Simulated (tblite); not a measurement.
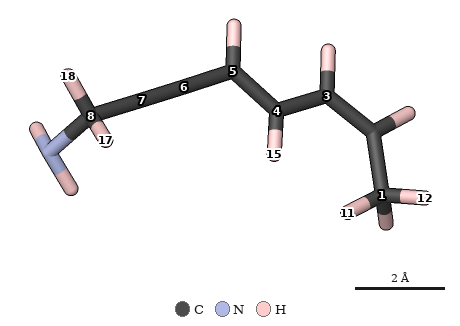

This is the input geometry for a relaxation of C8H11N. A stick model, seen from a free direction.

Theory: GFN2-xTB geometry optimisation, gas phase (tblite).

```xyz
20

C    -3.5646   -0.1151   -1.3534
C    -3.3224   -0.9253   -0.1367
C    -2.1742   -1.0496    0.5850
C    -0.9267   -0.3802    0.2988
C     0.1632   -0.5609    1.0763
C     1.3806    0.1026    0.7684
C     2.4202    0.6644    0.5174
C     3.6846    1.3486    0.2205
N     4.3629    0.6735   -0.8844
H    -3.8920   -0.7678   -2.1672
H    -2.7065    0.4521   -1.6938
H    -4.3850    0.5966   -1.1554
H    -4.1849   -1.4975    0.2299
H    -2.1994   -1.7011    1.4507
H    -0.8720    0.2814   -0.5514
H     0.1450   -1.2089    1.9500
H     3.4915    2.3910   -0.0516
H     4.3312    1.3426    1.0940
H     4.5067   -0.2959   -0.6255
H     3.7367    0.6602   -1.6833
```

What does the optimiser find from here?

Answer. The largest move after the best rigid fit is that of C7, 0.087 Å. By element the largest moves are C 0.087 Å, H 0.051 Å, N 0.016 Å. Some distances before and after: C2–C3 1.362 → 1.337 Å, C5–C6 1.420 → 1.404 Å, C2–H13 1.098 → 1.083 Å, C1–H12 1.104 → 1.091 Å. Bond angles that change, for instance: C6–C7–C8 179.7° → 173.3°, C7–C8–N9 109.7° → 113.7°, C4–C5–C6 120.3° → 123.0°. The energy falls by 0.086 eV in 26 geometry steps. The run took 0.18 s on 1 thread of Arm Neoverse V1 (shared host).

Final geometry:

```xyz
20

C    -3.5653   -0.1181   -1.3418
C    -3.3239   -0.9381   -0.1207
C    -2.1861   -1.0449    0.5733
C    -0.9425   -0.3815    0.2920
C     0.1565   -0.5416    1.0484
C     1.3707    0.1102    0.7798
C     2.3982    0.7115    0.5874
C     3.6652    1.3306    0.2264
N     4.3490    0.6664   -0.8792
H    -3.8835   -0.7625   -2.1621
H    -2.6829    0.4312   -1.6539
H    -4.3712    0.5925   -1.1551
H    -4.1870   -1.4978    0.2183
H    -2.1756   -1.6892    1.4446
H    -0.8933    0.2778   -0.5633
H     0.1433   -1.1951    1.9131
H     3.4900    2.3725   -0.0649
H     4.3381    1.3234    1.0907
H     4.5379   -0.3020   -0.6404
H     3.7574    0.6656   -1.7041
```

The end point in the same view:

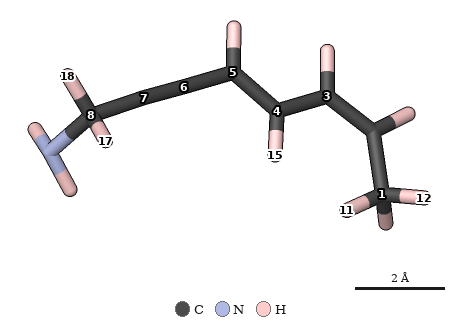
